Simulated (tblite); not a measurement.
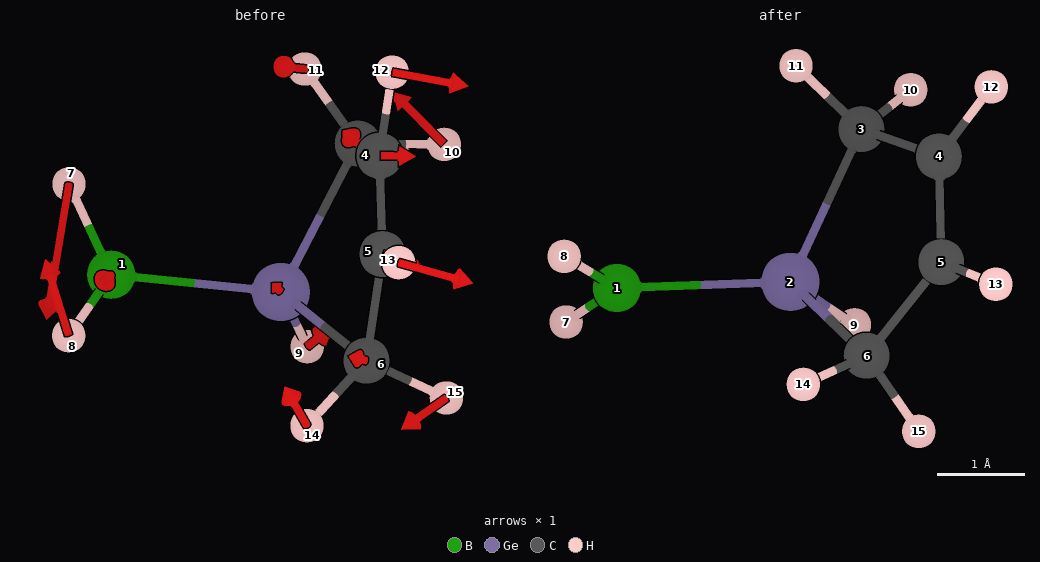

The structure of C4H9BGe before (left) and after (right) a relaxation, at one scale. The red arrows give the displacements, at their true length.

A ball-and-stick model, seen at a tilt.

The calculation used GFN2-xTB geometry optimisation, gas phase (tblite). 

### Describe what moved and what it gained.

The largest move after the best rigid fit is that of H7, 1.94 Å. Largest moves by element: H 1.94 Å, C 0.46 Å, B 0.45 Å, Ge 0.19 Å. Among the contacts that change: C4–H12 1.148 → 1.082 Å, Ge2–C3 1.949 → 2.005 Å, C5–H13 1.137 → 1.082 Å, C4–C5 1.272 → 1.320 Å. Bond angles that change, for instance: B1–Ge2–C3 109.0° → 116.4°, C3–Ge2–H9 114.0° → 106.9°, H14–C6–H15 113.8° → 106.8°. Among other motions, torsion angles change about Ge2–C3 by about 45°, Ge2–C6 by about 40°, C3–C4 by about 30°. The energy falls by 0.643 eV in 164 geometry steps.

Run time: the GFN2-xTB geometry optimisation behind this (15 atoms in its input) took 0.97 s on one thread of Arm Neoverse V1, with a peak memory of 0.18 GiB. The host was shared with other jobs, which can slow a run.
